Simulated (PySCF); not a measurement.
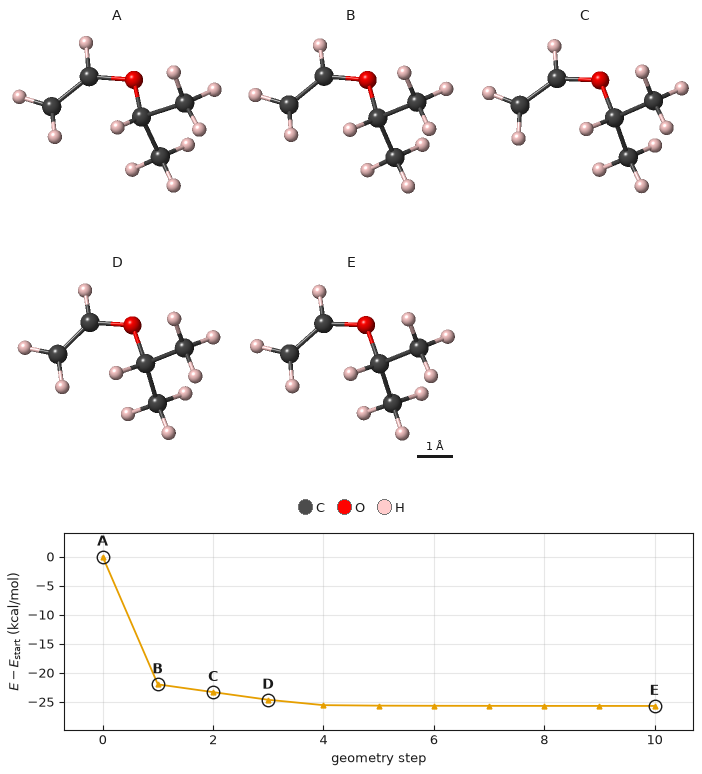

Frames of a relaxation of C₅H₁₀O, marked on the history of the run. A ball-and-stick model, seen at a tilt.

The start comes from MMFF94s. Its atoms were then displaced at random by about 0.03 Å.

All numbers below come from PySCF, PBE0-D3(BJ)/def2-SVP geometry optimisation, gas phase. 

Question: What happens along the run?

Answer: Over 10 geometry steps the energy falls by 25.7 kcal/mol. The largest move after the best rigid fit is that of an H atom, 0.16 Å. By element the largest moves are H 0.16 Å, C 0.13 Å, O 0.08 Å. Near-neighbour distances that change, for instance: C–H 0.999 → 1.106 Å, C–C 1.602 → 1.514 Å, C–O 1.351 → 1.423 Å, C–C 1.409 → 1.339 Å. Among the angles between lasting bonds that change: O–C–H 119.9° → 108.3°, C–C–C 103.1° → 112.7°, C–C–H 117.8° → 110.6°. From step 0 to 1: an H atom moves most (0.17 Å), energy −22.0 kcal/mol. From step 1 to 2: an H atom moves most (0.34 Å), energy −1.33 kcal/mol. From step 2 to 3: an H atom moves most (0.35 Å), energy −1.32 kcal/mol. From step 3 to 10: an H atom moves most (0.12 Å), energy −1.06 kcal/mol.

| step | E − E(0), kcal/mol |
| --- | --- |
| 0 | 0.00 |
| 1 | -21.98 |
| 2 | -23.32 |
| 3 | -24.63 |
| 4 | -25.56 |
| 5 | -25.64 |
| 6 | -25.67 |
| 7 | -25.68 |
| 8 | -25.69 |
| 9 | -25.69 |
| 10 | -25.70 |

The PBE0-D3(BJ)/def2-SVP geometry optimisation behind this (16 atoms in its input) took 69 s of wall time on one thread of Intel Xeon Platinum 8488C, with a peak memory of 0.57 GiB. The host was shared, so the time is rough.
